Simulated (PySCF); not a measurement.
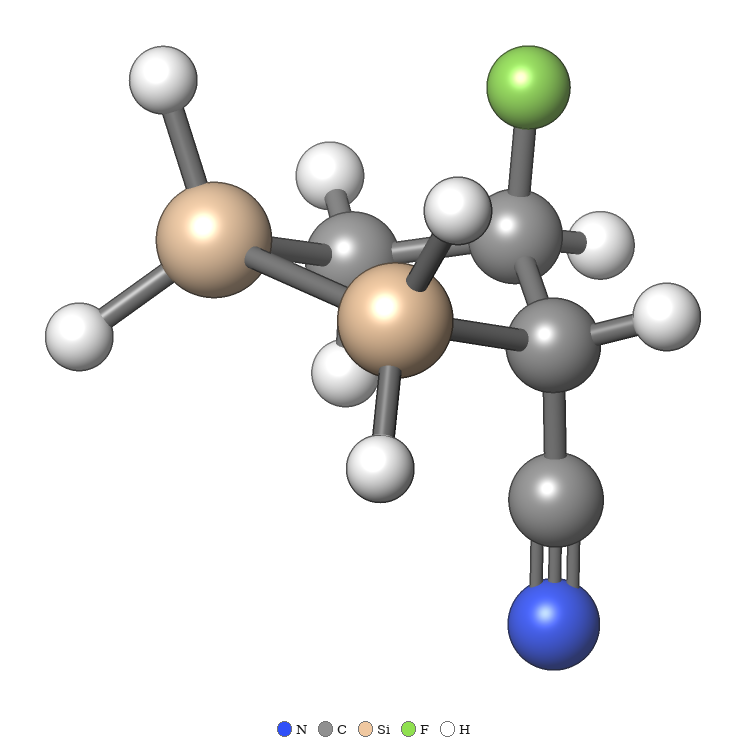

The computed structure is the end point of a GFN2-xTB optimisation. No frequency run is at hand to confirm it as a minimum. Properties computed with PBE0/def2-SVPD, gas phase (PySCF 2.14.0). Excitations: vertical, linear response.

Estimate the brightest of the 6 lowest singlets.

Answer. 7.43 eV.

Estimate the mean static polarisability.

Answer. 101.9 bohr³.

Estimate the HOMO–LUMO gap.

Answer. 7.78 eV.

Estimate the HOMO energy (Kohn–Sham orbital).

Answer. −8.35 eV.

The geometry is semi-empirical. Around Si such bond lengths and angles can be off by a tenth of an ångström or more and by several degrees, and values that hang on the shape move with them.

The TDDFT PBE0/def2-SVPD run behind this (16 atoms in its input) took 2 min (wall time) on one thread of AMD EPYC, with a peak memory of 0.9 GiB. The host was shared with other jobs.
